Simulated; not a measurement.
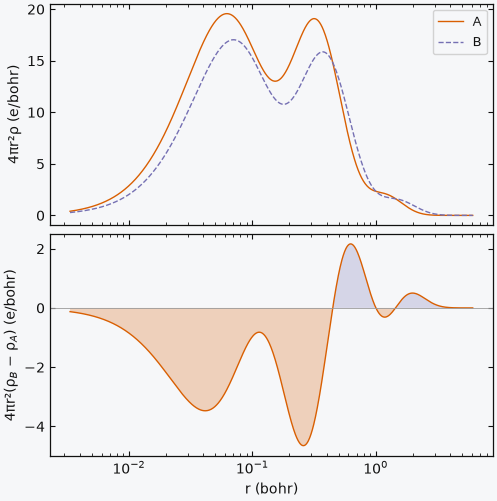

Two nuclei with the same 12 electrons, [Ne] 3s2, were computed: Cl⁵⁺; P³⁺. Method: non-relativistic Kohn-Sham, LDA (Slater exchange, VWN5 correlation), spin-polarised, spherical densities, point nucleus; computed with the in-house radial solver.

The plot shows both radial densities and the radial density of run B less that of run A; on the logarithmic r axis, areas aren't charges.

**Which run is A and which is B? Where does the charge move?**

A is Cl⁵⁺; B is P³⁺. B holds 1.3 electrons more than A where the difference is positive (most at r = 0.62 bohr) and 1.3 electrons fewer where it is negative (most at r = 0.26 bohr), with no net change. The larger nuclear charge draws every shell in.

Time and hardware: of two timed runs behind this, the shorter took 1.5 s of wall time and the longer 1.6 s, on one thread (processor not recorded).
